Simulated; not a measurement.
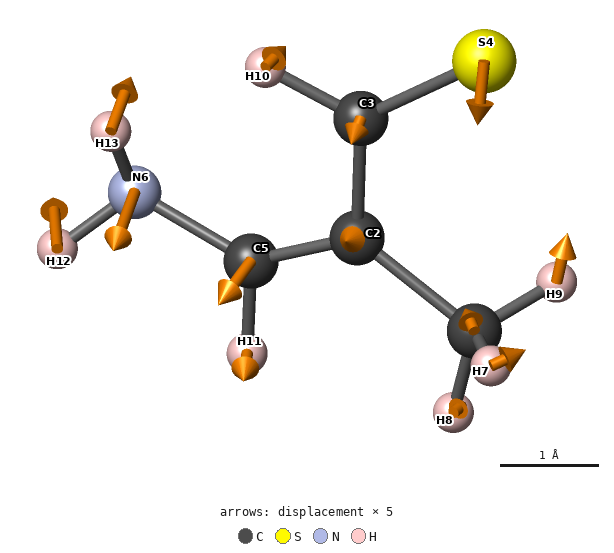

This is a relaxation of C4H7NS. The starting structure is drawn; orange arrows show the displacements, magnified 5 times. The two geometries are superimposed by the best rigid fit.

Style: ball-and-stick. Shown at a tilt.

The run was meant to prepare an end point of a later path (inversion) calculation, from a guessed geometry; whether the relaxed structure still is that end point isn't judged here.

Level of theory: RKS r2SCANh/def2-SVP. (no spin polarisation; force threshold 0.015 eV/Å; at most 40 steps)

**What happened in the run?**

The energy falls by 44.9 kJ/mol in 9 geometry steps. Largest force component: 2.8 eV/Å at the start, 0.013 eV/Å at the end. The N atom moves most after the best rigid fit: 0.21 Å. Largest moves by element: N 0.21 Å, H 0.19 Å, S 0.14 Å, C 0.14 Å. Among the contacts that change: C–C 1.488 → 1.427 Å, C–S 1.702 → 1.645 Å, C–H 1.050 → 1.100 Å, C–C 1.330 → 1.379 Å. Among the angles between lasting bonds that change: H–C–H 114.2° → 105.9°, H–N–H 110.5° → 117.6°, C–N–H 114.8° → 121.9°.

The r2SCANh/def2-SVP relaxation behind this (13 atoms in its input) took 55 s (wall time) on 2 threads of Arm Neoverse V2, with a peak memory of 0.31 GiB. Command: `dft run input.yaml --threads 2 --pin off --max-ram 3072MiB --backend cpu --events-out ev --progress --plain --runs-dir out`. The host was shared, so the time is rough. The program was a development build.
